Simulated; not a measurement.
# 1T-SnO2 monolayer in a perpendicular field

Aim: how the 1T-SnO2 monolayer screens a field along its normal, and what the field does to its bands. A positive field points along +c.

Main program and level: unnamed code; plane-wave DFT, PBE-D3(BJ), built-in PAW (set soft_1); PAW set soft_1.

**1. The structure**

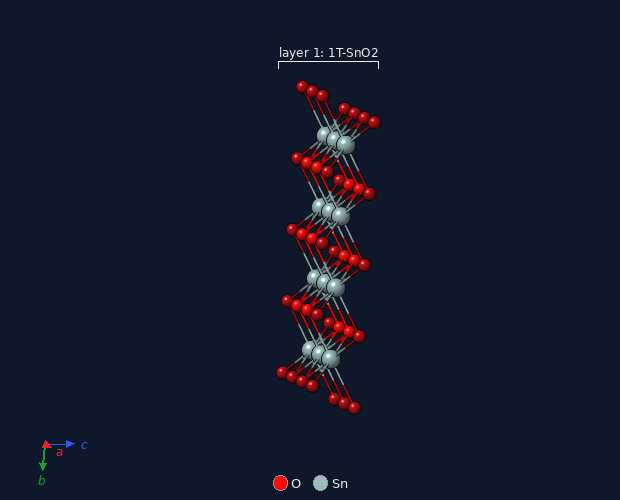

Start, viewed from the side, with the c axis across the page; oxygen red, tin teal. 2×3×1 cells are drawn. Some periodic images of atoms are drawn too.

The cell holds 3 atoms: 2 O and 1 Sn. Cell: a = 3.220 Å, b = 3.220 Å, c = 34.589 Å, α = 90.0°, β = 90.0°, γ = 120.0°. Vacuum lies along c.

**2. Relaxing the slab**

The starting cell is a guess, so the in-plane lattice and the atoms are relaxed first, with the slab cut off from its images along the normal.

The input, input.yaml:

```yaml
crystal:
  lattice:
    - [3.22, 0.0, 0.0]
    - [-1.61, 2.7886018002, 0.0]
    - [0.0, 0.0, 34.5888543835]
  atoms:
    - { symbol: O, position: [0.6666666667, 0.3333333333, 0.4741411733] }
    - { symbol: Sn, position: [0.0, 0.0, 0.5] }
    - { symbol: O, position: [0.3333333333, 0.6666666667, 0.5258588267] }
  periodic: [true, true, false]
kpoints:
  mp_grid: { grid: [12, 12, 1] }
hamiltonian:
  xc: pbe
  dispersion: d3bj
  pseudopotentials: { kind: paw, paw: { folder: soft_1 } }
scf:
  occupations: { method: fermi_dirac, width: 0.05 }
  convergence: { dr2_threshold: 1.0e-09 }
relax:
  f_tol: 0.004
  max_steps: 90
  cell: {}
output:
  write_potential: true
  write_density: true
  volumetric_format: npy
```

On the command line:

```
$ dft run input.yaml --threads 2 --pin off --max-ram 3072MiB --backend cpu --events-out ev --progress --plain --runs-dir out
```

Numbers of over 12 decimals in the logs are rounded to 6 here.

Output:

```text
Warning: relax.cell: scf.convergence.dr2_threshold = 1e-9 eV is looser than the 2.15862920333e-10 eV advised for a relaxation that steers and ends on the stress (1e-10 eV for each atom of the cell: 3, times the square of relax.cell.stress_2d_tol = 0.05 N/m over 11.8 Å (the atoms' height at the walk's start and 5 Å past either face), 4.241e-2 GPa, over a crystal's default 0.05). What an SCF threshold leaves in a stress goes as its square root, and in the free energy as the threshold itself, and one threshold admits the most on a small cell: [figures from the program's tests cut] Set scf.convergence.dr2_threshold to 2.15862920333e-10 eV or tighter. [rest of the remark cut]
Engine: dft, aarch64-unknown-linux-gnu
Pseudopotentials: kind: paw
Pseudopotential: O, paw, valence charge 6, recommended cutoff 420 eV (normal), soft_1/O.paw
Pseudopotential: Sn, paw, valence charge 14, recommended cutoff 420 eV (normal), soft_1/Sn.paw
Functional definition: PBE
  parameter kappa = 0.804
  parameter beta = 0.066725
  exchange = pbe_x(kappa = kappa, mu = beta*pi^2/3)
  correlation = pbe_c(beta = beta)
Crystal: 3 atoms, lattice volume = 310.584 Å³
Basis set: ecut = 420 eV, 6175 PW (Γ), exchange–correlation on 48×48×480 points (8 copies of the dense FFT grid, shifted against one another)
Bands: 17, of which v1, the nominal top of the filled ones, is band 13 counted from 1 (12 counted from 0)
Symmetry: 12 space group operations
Space group: P-3m1 (ITA 164), of the structure as read, at distance tolerance 6.8e-5 Å
k-points: 19 of 144
Non-local potential: O, projectors of the file, l = 0: 2, l = 1: 2, l = 2: 1
Non-local potential: Sn, projectors of the file, l = 0: 2, l = 1: 2, l = 2: 2, l = 3: 1
PAW form: soft (Blöchl's): semilocal exchange-correlation on the pseudo side does not see the compensation charge
PAW one-centre angular grid: O, 110 points (default); XC on 64 Gauss nodes
PAW one-centre angular grid: Sn, 590 points (default); XC on 64 Gauss nodes
Initial density: superposition of atomic densities (neutral atoms: chi_scale 0, normalization atom)
Initial wavefunctions: pseudopotential atomic-orbital guess
Functional: x = pbe(κ = 0.804, μ = 0.219515), c = pbe(β = 0.066725)
SCF iter   1: F=—  HF=-7162.030766 eV  |F-HF|=—  |Δ(HF+E_count)|=         —  Δρ=5.98e-2  dr2=1.12e1  ethr=3.10e-3  ⟨swp⟩=13.8  Hψ=2984  notcnv=0
preconditioner: auto → Resta (q_TF=auto, 1.805 Å⁻¹)  ε∞=1.3  [insulator: Δε(μ)=4.828 eV  Ē_g=19.770 eV  σ=0.050 eV  W_gap=1.00  n_scr=18 (ndim 8)  ℏωp=10.7 eV  f_vac=0.839  D(μ)=0.00/eV (n_scr^D=0)  ε∞_Penn≈1.3  vacuum switching on, ρ_ref=2.8e-2 e/Å³]
SCF iter   2: F=—  HF=-7159.274402 eV  |F-HF|=—  |Δ(HF+E_count)|=    2.76e0  Δρ=3.38e-2  dr2=1.80e0  ethr=3.10e-3  ⟨swp⟩=5.4  Hψ=1286  notcnv=0
SCF iter   3: F=—  HF=-7158.772168 eV  |F-HF|=—  |Δ(HF+E_count)|=   5.02e-1  Δρ=9.09e-3  dr2=1.21e-1  ethr=3.10e-3  ⟨swp⟩=3.7  Hψ=888  notcnv=0
SCF iter   4: F=—  HF=-7158.768577 eV  |F-HF|=—  |Δ(HF+E_count)|=   3.59e-3  Δρ=1.48e-3  dr2=3.34e-3  ethr=4.66e-4  ⟨swp⟩=3.9  Hψ=733  notcnv=0
SCF iter   5: F=—  HF=-7158.765900 eV  |F-HF|=—  |Δ(HF+E_count)|=   2.68e-3  Δρ=4.51e-4  dr2=2.62e-4  ethr=1.28e-5  ⟨swp⟩=3.6  Hψ=890  notcnv=0
SCF iter   6: F=—  HF=-7158.765775 eV  |F-HF|=—  |Δ(HF+E_count)|=   1.25e-4  Δρ=7.96e-5  dr2=1.90e-5  ethr=1.01e-6  ⟨swp⟩=2.9  Hψ=689  notcnv=0
SCF iter   7: F=—  HF=-7158.765755 eV  |F-HF|=—  |Δ(HF+E_count)|=   2.00e-5  Δρ=2.63e-5  dr2=1.55e-6  ethr=7.29e-8  ⟨swp⟩=3.5  Hψ=776  notcnv=0
SCF iter   8: F=—  HF=-7158.765725 eV  |F-HF|=—  |Δ(HF+E_count)|=   2.93e-5  Δρ=6.84e-6  dr2=7.40e-8  ethr=5.95e-9  ⟨swp⟩=3.2  Hψ=789  notcnv=0
SCF iter   9: F=—  HF=-7158.765725 eV  |F-HF|=—  |Δ(HF+E_count)|=   2.32e-8  Δρ=1.47e-6  dr2=4.71e-9  ethr=2.85e-10  ⟨swp⟩=2.7  Hψ=650  notcnv=0
SCF iter  10: F=-7158.765725 eV  HF=-7158.765725 eV  |F-HF|=1.40e-10  |Δ(HF+E_count)|=  7.39e-10  Δρ=1.76e-7  dr2=7.28e-11  ethr=3.85e-12  ⟨swp⟩=13.8  Hψ=2873  notcnv=0
SCF 1 converged in 10 iterations: F = -7158.765725 eV  dr2 = 7.28e-11
  greatest PAW one-centre occupation: 0.996 electrons in one spin orbital (limit 2), on the Sn atom at site 1 (counted from 0), in its partial waves of l = 2
relax step   1: F+E_penalty+E_count = -7158.76572526 eV  Δ(F+E_penalty+E_count) = +0.000e0 eV  max|allowed force component| = 1.702e0 eV/Å  Δτ_max = 0.0000 Å  P = +4.876 N/m  Ω = 310.584 Å³  fix = [c, alpha, beta]  reactions: c +0.000 N/m  (10 SCF iters, accepted)
Crystal: 3 atoms, lattice volume = 305.034 Å³
Basis set: ecut = 420 eV, 6055 PW (Γ), exchange–correlation on 48×48×480 points (8 copies of the dense FFT grid, shifted against one another)
Initial density: handed on by an earlier stage of this run
Initial wavefunctions: those handed on with the density
iter 1 solved again at ethr=8.19e-4 eV; its pass at ethr=3.10e-3 eV (dr2=2.13e-1 eV) is discarded
SCF iter   1: F=—  HF=-7159.039053 eV  |F-HF|=—  |Δ(HF+E_count)|=         —  Δρ=8.44e-3  dr2=2.10e-1  ethr=8.19e-4  ⟨swp⟩=2.1  Hψ=3047  notcnv=0
preconditioner: auto → Resta (q_TF=auto, 1.810 Å⁻¹)  ε∞=1.3  [insulator: Δε(μ)=2.838 eV  Ē_g=19.088 eV  σ=0.050 eV  W_gap=1.00  n_scr=18 (ndim 8)  ℏωp=10.8 eV  f_vac=0.847  D(μ)=0.00/eV (n_scr^D=0)  ε∞_Penn≈1.3  vacuum switching on, ρ_ref=2.6e-2 e/Å³]
SCF iter   2: F=—  HF=-7158.960216 eV  |F-HF|=—  |Δ(HF+E_count)|=   7.88e-2  Δρ=2.73e-3  dr2=1.28e-2  ethr=8.08e-4  ⟨swp⟩=4.3  Hψ=666  notcnv=0
SCF iter   3: F=—  HF=-7158.960108 eV  |F-HF|=—  |Δ(HF+E_count)|=   1.08e-4  Δρ=1.10e-3  dr2=1.65e-3  ethr=4.91e-5  ⟨swp⟩=3.9  Hψ=829  notcnv=0
SCF iter   4: F=—  HF=-7158.959839 eV  |F-HF|=—  |Δ(HF+E_count)|=   2.69e-4  Δρ=5.53e-4  dr2=2.65e-4  ethr=6.36e-6  ⟨swp⟩=3.3  Hψ=708  notcnv=0
SCF iter   5: F=—  HF=-7158.959889 eV  |F-HF|=—  |Δ(HF+E_count)|=   5.06e-5  Δρ=1.57e-4  dr2=2.06e-5  ethr=1.02e-6  ⟨swp⟩=2.8  Hψ=608  notcnv=0
SCF iter   6: F=—  HF=-7158.959862 eV  |F-HF|=—  |Δ(HF+E_count)|=   2.72e-5  Δρ=3.53e-5  dr2=1.53e-6  ethr=7.92e-8  ⟨swp⟩=2.6  Hψ=585  notcnv=0
SCF iter   7: F=—  HF=-7158.959836 eV  |F-HF|=—  |Δ(HF+E_count)|=   2.63e-5  Δρ=6.57e-6  dr2=6.84e-8  ethr=5.88e-9  ⟨swp⟩=2.9  Hψ=684  notcnv=0
SCF iter   8: F=—  HF=-7158.959836 eV  |F-HF|=—  |Δ(HF+E_count)|=   1.39e-8  Δρ=1.06e-6  dr2=1.51e-9  ethr=2.63e-10  ⟨swp⟩=3.7  Hψ=814  notcnv=0
SCF iter   9: F=-7158.959836 eV  HF=-7158.959836 eV  |F-HF|=4.64e-11  |Δ(HF+E_count)|=  3.46e-10  Δρ=2.62e-7  dr2=9.34e-11  ethr=3.85e-12  ⟨swp⟩=13.4  Hψ=2768  notcnv=0
SCF 2 converged in 9 iterations: F = -7158.959836 eV  dr2 = 9.34e-11
relax step   2: F+E_penalty+E_count = -7158.95983559 eV  Δ(F+E_penalty+E_count) = -1.941e-1 eV  max|allowed force component| = 5.392e-2 eV/Å  Δτ_max = 0.1359 Å  P = +1.170 N/m  Ω = 305.034 Å³  energy of the carried Pulay correction = +1.472e-3 eV  fix = [c, alpha, beta]  reactions: c +0.000 N/m  (9 SCF iters, accepted)
Crystal: 3 atoms, lattice volume = 309.163 Å³
Basis set: ecut = 420 eV, 6151 PW (Γ), exchange–correlation on 48×48×480 points (8 copies of the dense FFT grid, shifted against one another)
iter 1 solved again at ethr=9.53e-6 eV; its pass at ethr=3.10e-3 eV (dr2=2.48e-3 eV) is discarded
SCF iter   1: F=—  HF=-7158.965181 eV  |F-HF|=—  |Δ(HF+E_count)|=         —  Δρ=8.41e-4  dr2=2.58e-3  ethr=9.53e-6  ⟨swp⟩=3.3  Hψ=2933  notcnv=0
preconditioner: auto → Resta (q_TF=auto, 1.806 Å⁻¹)  ε∞=1.3  [insulator: Δε(μ)=2.683 eV  Ē_g=19.259 eV  σ=0.050 eV  W_gap=1.00  n_scr=18 (ndim 8)  ℏωp=10.8 eV  f_vac=0.849  D(μ)=0.00/eV (n_scr^D=0)  ε∞_Penn≈1.3  vacuum switching on, ρ_ref=2.7e-2 e/Å³]
SCF iter   2: F=—  HF=-7158.964378 eV  |F-HF|=—  |Δ(HF+E_count)|=   8.03e-4  Δρ=4.07e-4  dr2=2.18e-4  ethr=9.53e-6  ⟨swp⟩=2.1  Hψ=438  notcnv=0
SCF iter   3: F=—  HF=-7158.964354 eV  |F-HF|=—  |Δ(HF+E_count)|=   2.41e-5  Δρ=1.47e-4  dr2=4.79e-5  ethr=8.39e-7  ⟨swp⟩=3.1  Hψ=652  notcnv=0
SCF iter   4: F=—  HF=-7158.964298 eV  |F-HF|=—  |Δ(HF+E_count)|=   5.56e-5  Δρ=6.12e-5  dr2=3.64e-6  ethr=1.84e-7  ⟨swp⟩=3.7  Hψ=659  notcnv=0
SCF iter   5: F=—  HF=-7158.964296 eV  |F-HF|=—  |Δ(HF+E_count)|=   2.63e-6  Δρ=1.01e-5  dr2=2.32e-7  ethr=1.40e-8  ⟨swp⟩=3.4  Hψ=666  notcnv=0
SCF iter   6: F=—  HF=-7158.964275 eV  |F-HF|=—  |Δ(HF+E_count)|=   2.12e-5  Δρ=2.70e-6  dr2=1.24e-8  ethr=8.93e-10  ⟨swp⟩=3.7  Hψ=748  notcnv=0
SCF iter   7: F=-7158.964275 eV  HF=-7158.964275 eV  |F-HF|=8.91e-11  |Δ(HF+E_count)|=   2.04e-9  Δρ=5.24e-7  dr2=4.66e-10  ethr=3.85e-12  ⟨swp⟩=11.5  Hψ=3195  notcnv=0
SCF 3 converged in 7 iterations: F = -7158.964275 eV  dr2 = 4.66e-10
relax step   3: F+E_penalty+E_count = -7158.96427460 eV  Δ(F+E_penalty+E_count) = -4.439e-3 eV  max|allowed force component| = 2.334e-2 eV/Å  Δτ_max = 0.0154 Å  P = +0.200 N/m  Ω = 309.163 Å³  energy of the carried Pulay correction = +3.743e-4 eV  fix = [c, alpha, beta]  reactions: c +0.000 N/m  (7 SCF iters, accepted)
[...]
relax step   4: F+E_penalty+E_count = -7158.96425131 eV  Δ(F+E_penalty+E_count) = +2.329e-5 eV  max|allowed force component| = 3.606e-3 eV/Å  Δτ_max = 0.0003 Å  P = +0.017 N/m  Ω = 309.641 Å³  energy of the carried Pulay correction = +2.482e-4 eV  fix = [c, alpha, beta]  reactions: c +0.000 N/m  (6 SCF iters, accepted)
Initial wavefunctions: pseudopotential atomic-orbital guess (no wavefunctions were taken with the density)
iter 1 solved again at ethr=9.49e-8 eV; its pass at ethr=3.10e-3 eV (dr2=2.47e-5 eV) is discarded
SCF iter   1: F=—  HF=-7158.964063 eV  |F-HF|=—  |Δ(HF+E_count)|=         —  Δρ=7.45e-6  dr2=2.47e-8  ethr=9.49e-8  ⟨swp⟩=7.2  Hψ=4788  notcnv=0
preconditioner: auto → Resta (q_TF=auto, 1.805 Å⁻¹)  ε∞=1.3  [insulator: Δε(μ)=2.681 eV  Ē_g=19.232 eV  σ=0.050 eV  W_gap=1.00  n_scr=18 (ndim 8)  ℏωp=10.8 eV  f_vac=0.849  D(μ)=0.00/eV (n_scr^D=0)  ε∞_Penn≈1.3  vacuum switching on, ρ_ref=2.7e-2 e/Å³]
SCF iter   2: F=—  HF=-7158.963991 eV  |F-HF|=—  |Δ(HF+E_count)|=   7.19e-5  Δρ=3.46e-6  dr2=6.64e-9  ethr=9.50e-11  ⟨swp⟩=5.0  Hψ=996  notcnv=0
SCF iter   3: F=—  HF=-7158.963991 eV  |F-HF|=—  |Δ(HF+E_count)|=   1.04e-8  Δρ=1.42e-6  dr2=1.48e-9  ethr=2.55e-11  ⟨swp⟩=3.2  Hψ=568  notcnv=0
SCF iter   4: F=-7158.963991 eV  HF=-7158.963991 eV  |F-HF|=5.28e-11  |Δ(HF+E_count)|=   1.35e-9  Δρ=2.06e-7  dr2=8.05e-11  ethr=3.85e-12  ⟨swp⟩=22.1  Hψ=3338  notcnv=0
SCF 5 converged in 4 iterations: F = -7158.963991 eV  dr2 = 8.05e-11
relax step   5: F+E_penalty+E_count = -7158.96399085 eV  Δ(F+E_penalty+E_count) = +2.605e-4 eV  max|allowed force component| = 3.590e-3 eV/Å  Δτ_max = 0.0000 Å  P = +0.011 N/m  Ω = 309.641 Å³  fix = [c, alpha, beta]  reactions: c +0.000 N/m  stress off target by 1.08e-2 N/m on what of the cell is left free  SCF on the basis re-selected at this cell (its energy is not comparable with the rows above)  (4 SCF iters)
basis re-selected at this cell: Δ(F+E_penalty+E_count) = +2.605e-4 eV, ΔP = -0.007 N/m vs the last step (what re-selecting the basis moved, of the pressure what is left beyond the Pulay correction that the steps carried, after the strain that the cell walked since its last selection, with what the two solves' SCF thresholds leave and, on support functions, any second-order correction that the steps lacked; it is no m [...]
SCF converged after 4 iterations
Free energy (F): -7158.963991 eV
Harris-Foulkes:  -7158.963991 eV  (|F-HF|=5.28e-11)
Internal energy: -7158.963991 eV  (E = F + TS)
E sigma→0 (E₀):  -7158.963991 eV
Fermi energy:    -6.919227 eV
--- Per-component energies (eV) ---
  E_band       = -504.477859
  E_kinetic    = 505.929189
  E_local      = -54013.365570  (includes V_loc(G=0)·N_el)
  E_nonlocal   = 249.762169
  E_hartree    = 26714.896523
  E_xc         = -267.760482
  E_vxc        = -261.617164  (∫ρ·V_xc dr)
  E_paw        = -4698.431571  (= ΣΔE_a)
  E_vpaw       = -414.981729  (= ΣTr[D̂ρ^β])
  E_aug_tail   = 0.001831  (compensation charges beyond the density's cutoff)
  E_ewald      = 24350.355183
  E_disp       = -0.351262  (pairwise vdW)
  E_smearing   = -0.000000  (= −TS)
  E_closure    = 0.000000  (closes the sum)
  Σ components = -7158.963991   (vs F -7158.963991, Δ=0.00e0)
--- Forces (eV/Å), atoms counted from 1 ---
  atom   1  O      0.00000000    -0.00000000    -0.00358964
  atom   2  Sn    -0.00000000     0.00000000     0.00000000
  atom   3  O     -0.00000000     0.00000000     0.00358964
  max |Σ_I F_I| component: 4.63e-18 eV/Å
--- 2D stress c σ (N/m, compression-positive) ---
        0.010806      -0.000000       0.000000
       -0.000000       0.010806      -0.000000
        0.000000      -0.000000       0.000000
  P = ½ c Tr σ = 0.0108 N/m
--- Band table (eV; the first three rows and the last of 19) ---
  k-point 0: bands = [... 9 lower, -9.4933, -9.0432, -9.0432, -8.9115, -5.6686, -2.5397, -0.2253, -0.2178]
  k-point 1: bands = [... 9 lower, -9.6817, -9.2782, -8.9550, -8.7054, -5.3210, -2.2866, -0.1193, -0.0786]
  k-point 2: bands = [... 9 lower, -10.0591, -9.4950, -8.8437, -8.5819, -4.5350, -1.6965, 0.1603, 0.3406]
  k-point 18: bands = [... 9 lower, -11.8451, -10.8893, -8.4968, -8.4968, -2.0298, 1.5724, 1.9768, 1.9768]
--- Relaxed structure (4 steps of the walk, 4 accepted, 1 SCFs on fresh bases) ---
  F+E_penalty+E_count = -7158.96399085 eV   max|allowed force component| = 3.590e-3 eV/Å   (the final SCF, on the basis selected at the relaxed cell)
  cell:  # Å, volume = 309.6408 Å³
    - [3.215109, 0, 0]
    - [-1.607555, 2.784366, 0]
    - [0, 0, 34.5888543835]
  atoms:
    - { symbol: O, position: [0.666667, 0.333333, 0.470647] }
    - { symbol: Sn, position: [0, 0, 0.500000] }
    - { symbol: O, position: [0.333333, 0.666667, 0.529353] }
```

The job ended after 18 s (2 threads of Arm Neoverse V1, shared host; peak memory 0.53 GiB; 34 s of CPU time).

The steps of the relaxation:

```csv
step,energy less that of the first step (eV),largest force component (eV/Å),volume (Å³)
1,0.0000,1.7019,310.58
2,-0.1941,0.0539,305.03
3,-0.1986,0.0233,309.16
4,-0.1985,0.0036,309.64
5*,-0.1983,0.0036,309.64
```

Relaxation steps marked * repeat the geometry before them on a plane-wave basis chosen anew for their cell, so energy and pressure can jump there.

The run keeps the 12 symmetry operations that it works with, so distortions that break them were not tested.

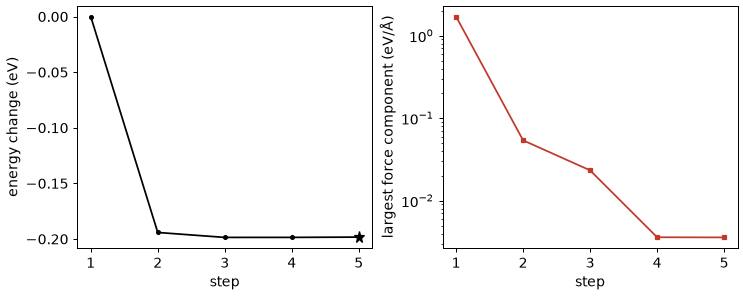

Energy and largest force along the relaxation. Stars mark steps on a basis chosen anew.

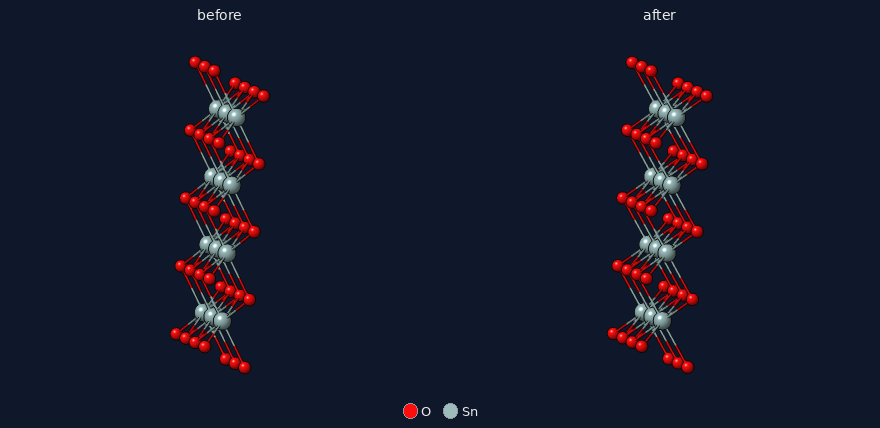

Before and after, at one scale.

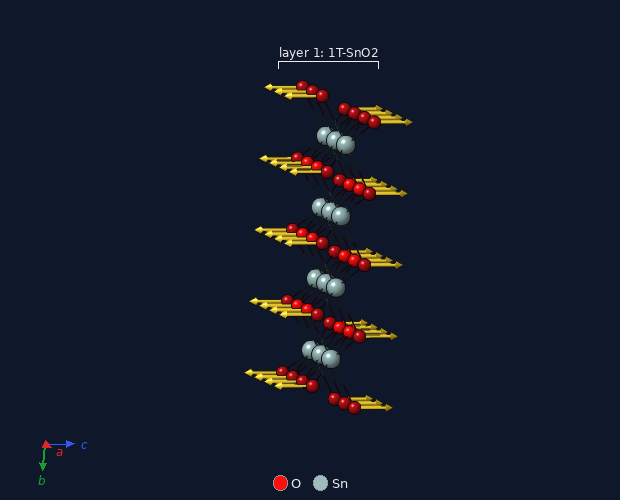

Displacements in the relaxation, exaggerated, measured against the changing cell; the longest in the cell stands for 0.12 Å. 2×3×1 cells are drawn. Some periodic images of atoms are drawn too.

```csv
cell as run,before,after,change
a (Å),3.220,3.215,-0.2 %
b (Å),3.220,3.215,-0.2 %
```

The atoms that moved most (Å, along periodic axes as changes of fractional coordinates times the final cell, across vacuum about the mean position):

```csv
atom,dx,dy,dz,length
O1,0.000,0.000,-0.121,0.121
O3,0.000,0.000,0.121,0.121
```

The relaxed structure:

```xyz
3
Lattice="3.2151 0.0000 0.0000 -1.6076 2.7844 0.0000 0.0000 0.0000 34.5889" Properties=species:S:1:pos:R:3
O     1.6076    0.9281   16.2791
Sn    0.0000    0.0000   17.2944
O     0.0000    1.8562   18.3097
```

Numbers from this step:

- gap on the k-mesh: 2.681 eV

The lattice constant a goes from 3.220 to 3.215 Å.

(Continued in part 2 of 2.)

[Logs are printed without paths, hosts, clocks, repeated set-up lines and the standing remarks that a program may print on its own settings, such as how far it seeks lower states.]

[Hosts, paths, dates, database ids (printed as entryN), source tags and the programs' standing remarks are cut or masked in the printed files.]

[Maps of the electrostatic potential energy from the program leave out the sawtooth potential of an applied field or a dipole correction, so their vacuum need not be flat; planar profiles and work functions include it.]
